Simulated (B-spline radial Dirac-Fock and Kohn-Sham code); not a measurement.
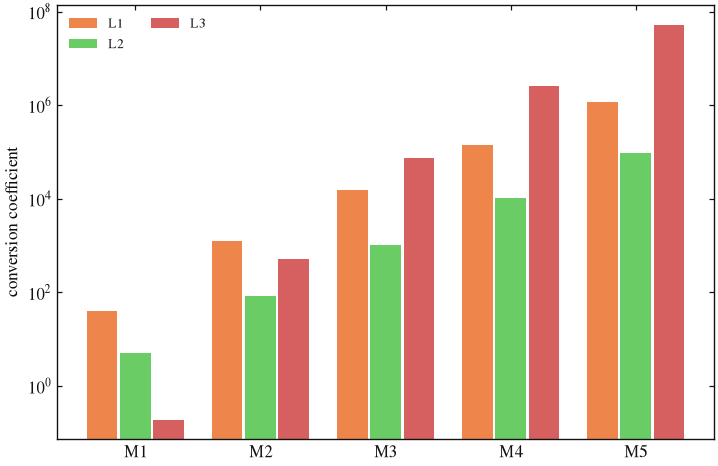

Internal conversion coefficients by shell for magnetic multipoles at a transition energy of 50 keV (K and L shells). The figure is for berkelium (Z = 97). Computed with a radial B-spline solver: a Dirac–Hartree–Slater potential of the neutral atom, no hole, surface-current nucleus.

How does the sum of the shells shown change with multipole order?

Answer. From 44.6 for M1 to 5.43 × 10⁷ for M5.

What are the L1 : L2 : L3 ratios for M4?

Answer. 0.0556 : 0.00393 : 1.
